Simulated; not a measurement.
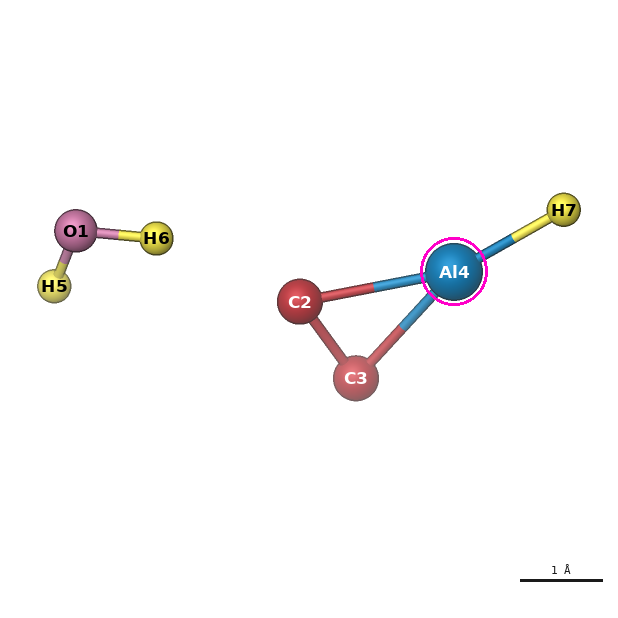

Orthographic view. Atoms fade into the background with distance from the viewer. The geometry was computed by an optimisation with PBE-D4/def2-SVP. No frequency run is at hand to confirm it as a minimum.

### Which atoms are bonded to the circled atom?

The circled atom is Al4; it is bonded to C2, C3, H7.

### Which two atoms are farthest apart in space?

H5 and H7, 6.32 Å.

### Of O1 and H5, which is nearer the viewer?

O1; the bond to H5 points away from the viewer, so it looks shorter than its 0.97 Å.

Run time: the run behind this (7 atoms in its input) needed 18 s of wall time on 2 threads of Intel Xeon 6975P-C. The host was shared with other jobs. The program was a development build.
